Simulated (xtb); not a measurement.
**Two attempts at C3H9FSi (SMILES CC(C)[SiH2]F)**

Aim: a structure relaxation of C3H9FSi at GFN2-xTB.

The calculation is run with xtb 6.7.1 later snapshot.

4 further runs of the same task are left out: 4 set aside as unsound or not needed.

## (1) The structure to begin with

The species is C3H9FSi (14 atoms), meant as a singlet with charge 0. SMILES: `CC(C)[SiH2]F`. Geometry: a rough force-field guess. This is one conformer, not always the lowest. The run starts from this shape.

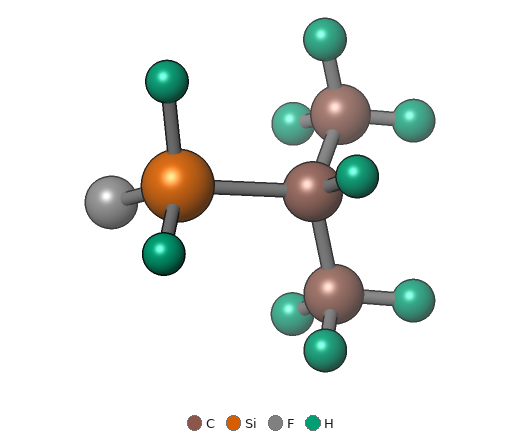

The structure, seen from a chosen angle (carbon brown, silicon orange, fluorine grey, hydrogen teal).

## (2) First attempt

Contents of xtb.inp:

```
$chrg 0
$spin 0
$end
```

Contents of mol.xyz:

```xyz
15
start
C      0.363400     0.450500    -1.392100
C     -0.329400     0.290300    -0.025400
C     -1.204100    -0.985400    -0.045200
Si     1.011500     0.352400     1.392000
F      1.959700    -0.885100     1.165700
H      0.871800     1.454000    -1.451400
H      1.037000    -0.314000    -1.644300
H     -0.413300     0.544200    -2.192500
H     -1.001900     1.153500     0.191800
H     -0.552200    -1.875300    -0.179900
H     -1.706100    -1.122500     0.942300
H     -1.909700    -0.938000    -0.805000
H      0.197900     0.211700     2.685200
H      1.662500     1.634400     1.387400
```

Command:

```sh
xtb mol.xyz --gfn 2 -o tight --cycles 30 --iterations 100 -I xtb.inp > out.txt
```

Log:

```text
* xtb version 6.7.1
########################################################################
[ERROR] Program stopped due to fatal error
-2- reading geometry input 'mol.xyz' failed
-1- Error: Atom number missmatch in xyz file
 --> mol.xyz:1:1-2
  |
1 | 15
  | ^^ found 14 atoms in input
  |
########################################################################
```

Standard error:

```text
ERROR STOP
Error termination. Backtrace:
abnormal termination of xtb
```

Run time: 0.027 s. Hardware: 1 thread of Arm Neoverse N1, shared host.

## (3) Diagnosis

The input was rejected.

The log says `1- Error: Atom number missmatch in xyz file`. What is wrong: an atom count or index doesn't match the structure.

## (4) Try two

Contents of start.xyz:

```xyz
14

C      0.363400     0.450500    -1.392100
C     -0.329400     0.290300    -0.025400
C     -1.204100    -0.985400    -0.045200
Si     1.011500     0.352400     1.392000
F      1.959700    -0.885100     1.165700
H      0.871800     1.454000    -1.451400
H      1.037000    -0.314000    -1.644300
H     -0.413300     0.544200    -2.192500
H     -1.001900     1.153500     0.191800
H     -0.552200    -1.875300    -0.179900
H     -1.706100    -1.122500     0.942300
H     -1.909700    -0.938000    -0.805000
H      0.197900     0.211700     2.685200
H      1.662500     1.634400     1.387400
```

Command:

```sh
xtb start.xyz --chrg 0 -u 0 --gfn 2 --opt tight --parallel 1 | tee out.txt
```

Log, cut to the lines that bear on the results:

```text
* xtb version 6.7.1
[...]
          :  # basis functions                  35          :
[...]
          :  # electrons                        32          :
[...]
          :  Hamiltonian                  GFN2-xTB          :
[...]
          :  net charge                          0          :
          :  unpaired electrons                  0          :
[...]
   *** convergence criteria satisfied after 12 iterations ***
[...]
   *** GEOMETRY OPTIMIZATION CONVERGED AFTER 10 ITERATIONS ***
[...]
   *** convergence criteria satisfied after 3 iterations ***
[...]
         ::                     SUMMARY                     ::
         :::::::::::::::::::::::::::::::::::::::::::::::::::::
         :: total energy             -17.536915204024 Eh    ::
         :: gradient norm              0.000192208428 Eh/a0 ::
         :: HOMO-LUMO gap              5.659824336618 eV    ::
         ::.................................................::
         :: SCC energy               -17.724677330234 Eh    ::
         :: -> isotropic ES            0.028397526467 Eh    ::
         :: -> anisotropic ES          0.003934227362 Eh    ::
         :: -> anisotropic XC          0.006242695587 Eh    ::
         :: -> dispersion             -0.008033850979 Eh    ::
         :: repulsion energy           0.187762126210 Eh    ::
         :: add. restraining           0.000000000000 Eh    ::
         :: total charge              -0.000000000000 e     ::
         :::::::::::::::::::::::::::::::::::::::::::::::::::::
[...]
        16        2.0000           -0.3941159             -10.7244 (HOMO)
        17                         -0.1861212              -5.0646 (LUMO)
[...]
molecular dipole:
                 x           y           z       tot (Debye)
 q only:       -0.283       0.485       0.224
   full:       -0.502       0.484      -0.015       1.774
molecular quadrupole (traceless):
[...]
          | TOTAL ENERGY              -17.536915204024 Eh   |
          | GRADIENT NORM               0.000192208428 Eh/α |
          | HOMO-LUMO GAP               5.659824336618 eV   |
           -------------------------------------------------
[...]
```

Standard error:

```text
normal termination of xtb
```

It took 0.12 s on 1 thread of Arm Neoverse N1, shared host.

Steps, from the record of the run:

```
step  energy from the first frame kept (eV)
   0                                 0.0000
   1                                -0.3059
   2                                -0.3596
   3                                -0.3661
   4                                -0.3681
   5                                -0.3688
   6                                -0.3689
   7                                -0.3690
   8                                -0.3691
   9                                -0.3691
```

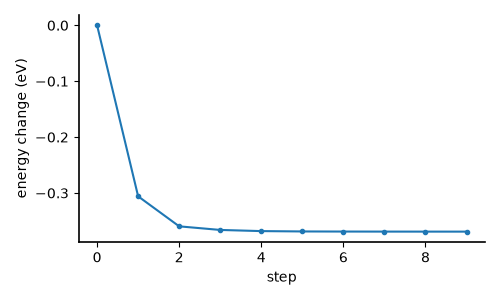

Energy along the run.

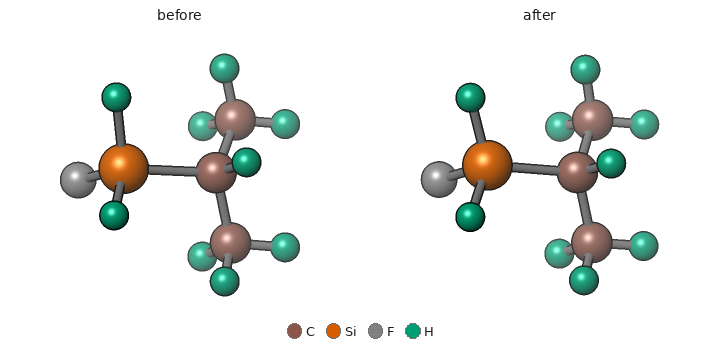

Before and after, at one scale.

After the run. Bond lengths: C1–C2 1.530 Å, C2–C3 1.530 Å, C2–Si4 1.907 Å, Si4–F5 1.613 Å, C1–H6 1.088 Å, C1–H7 1.088 Å, C1–H8 1.090 Å, C2–H9 1.096 Å, C3–H10 1.088 Å, C3–H11 1.088 Å, C3–H12 1.090 Å, Si4–H13 1.456 Å, Si4–H14 1.456 Å. Some angles: C1–C2–C3 109.9°, C1–C2–Si4 111.3°, C3–C2–Si4 111.3°, C2–Si4–F5 107.4°, C1–C2–H9 107.7°, C3–C2–H9 107.7°, Si4–C2–H9 108.8°, C2–C1–H6 111.1°, C2–C1–H7 110.5°, C2–C1–H8 110.6°.

## (5) Summary of results

Level: GFN2-xTB.

```
                      quantity          value
       total energy at the end   -17.53692 Eh
                 dipole moment         1.77 D
                   HOMO energy      -10.72 eV
                   LUMO energy       -5.06 eV
                 HOMO–LUMO gap        5.66 eV
             dispersion energy  -21.09 kJ/mol
mean polarisability (D4 model)     68.6 bohr³
```

**Reading.** The optimisation took 10 steps and changed the energy by -0.369 eV.
